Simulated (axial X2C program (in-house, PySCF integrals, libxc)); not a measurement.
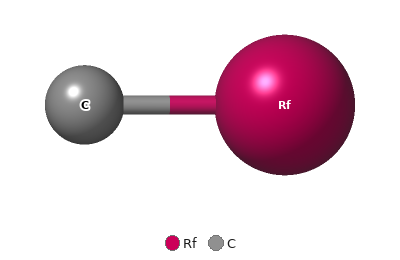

Figure 1. The molecule at the reference distance of 2.112 Å.

# Relativistic diatomic calculation, with input and output: RfC⁺

System: RfC⁺, single determinant with M_S = 3/2 and |Λ| = 0.
Method: LDA, spin-free X2C-1e, Rf dyall-cv3z, C dyall-v3z (cores contracted) (axial X2C program (in-house, PySCF integrals, libxc)).

## Input
```
{"zs": [104, 6], "q": 1, "bas": ["dyall-cv3z", "dyall-v3z"], "levels": ["PBE0", "HF", "LDA"], "cc": true, "r0": 2.07, "thr": -1.0, "nmax": 90, "npts": 10, "nst": 2, "ntry": 6}
```

The line is the task of a batch: nuclear charges, charge, bases, the levels to run, a first guess of the distance and further settings. This report covers LDA without spin-orbit coupling. The log is that of the reference distance 2.112 Å.

Hardware: 1 thread of AMD EPYC (Zen 3), 24 GiB of memory available, shared host.

The run was one of a batch that the task file lists, launched with:
```bash
python <driver script> task.json out
```

## The program's output
```
spin-free X2C-1e  LDA
basis functions 264  fitting functions 1219  grid points 5078
iter        total energy     max residual
   1     -38546.075514085     5.44e+00
   2     -38546.100617956     5.88e-02
   3     -38546.104703915     6.70e-01
   4     -38546.105487357     4.69e-01
   5     -38546.105881104     2.05e-01
   6     -38546.105991721     6.68e-02
   7     -38546.106010286     7.90e-02
   8     -38546.106035102     1.10e-02
   9     -38546.106035427     4.84e-04
  10     -38546.106035442     4.06e-04
  11     -38546.106035445     4.94e-05
  12     -38546.106035445     4.29e-06
converged
one-electron -52396.04514513  Coulomb 14294.02425028  exact exchange 0.00000000  xc functional -600.43295291  nuclear repulsion 156.34781232
```

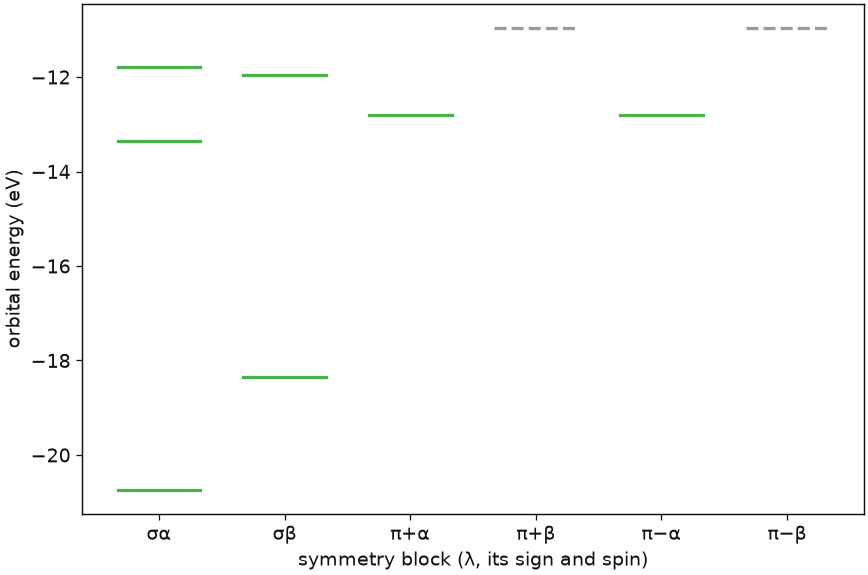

Figure 2. Orbital energies near the frontier at 2.11 Å, filled (solid) and empty (dashed); a label such as π−α means λ = −1 and α spin. The highest filled orbital (σα; 43 % Rf s, 37 % Rf d) lies at −11.79 eV, the lowest empty one (π−β; 52 % Rf d, 43 % C p) at −10.95 eV.

## Outcome

- outcome: not converged in a step after the SCF shown
- largest ⟨S²⟩ along the curve: 3.76
- wall time: 3.4 s
- peak memory: 0.6 GiB

## What went wrong

The SCF whose log is shown converged, but a later step did not. The run therefore gave no full result.
